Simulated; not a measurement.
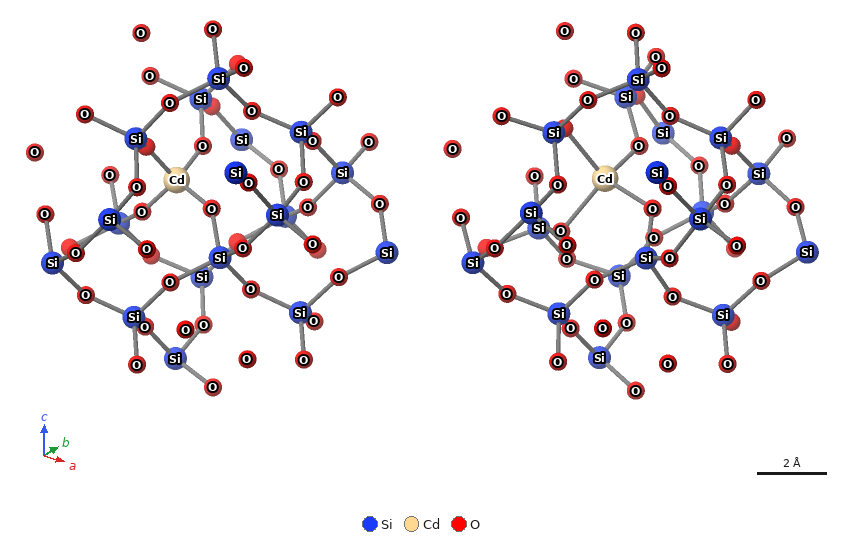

Two geometries of a defect cell of composition Si$_{23}$CdO$_{48}$ (cell charge −2), drawn at one scale. One is the start of a relaxation, the other its converged end. A ball-and-stick model of the atoms within 5.8 Å of the atom that moves most (axes of the cell of the calculation (origin shifted)), seen slightly off an axis.

Theory: DFT, PBEsol, PAW, plane waves. (plane-wave cutoff 420 eV; k-point mesh 1 × 1 × 1; mesh shifted by (0.25, 0.25, 0.25); no spin polarisation; atoms relaxed in a fixed cell; force threshold 0.03 eV/Å; at most 80 steps)

**Which of the two is the end point?**

The right one is the relaxed one. An O atom moves most: 0.73 Å roughly along [3 1 0]. By element the largest moves are O 0.73 Å, Si 0.33 Å, Cd 0.23 Å. The lattice vectors keep their values. Near-neighbour distances that change, for instance: Cd–O 1.551 → 2.089 Å, Cd–O 1.585 → 2.113 Å, Cd–O 1.654 → 2.113 Å, Cd–O 1.641 → 2.090 Å. Bond angles that change, for instance: Si–O–Cd 146.2° → 118.7°, Si–O–Cd 145.1° → 121.7°, Si–O–Cd 144.3° → 121.7°. Over 8 geometry steps the energy falls by 18.309 eV per cell of the calculation. The largest force component goes from 28 to 0.019 eV/Å. The run took 6.9 s on 1 × NVIDIA GB200 with 8 threads of Arm Neoverse-V2, peak memory 1.9 GiB.

Limits of the set-up: the cell is charged, on a uniform background, and energies carry no finite-size correction.
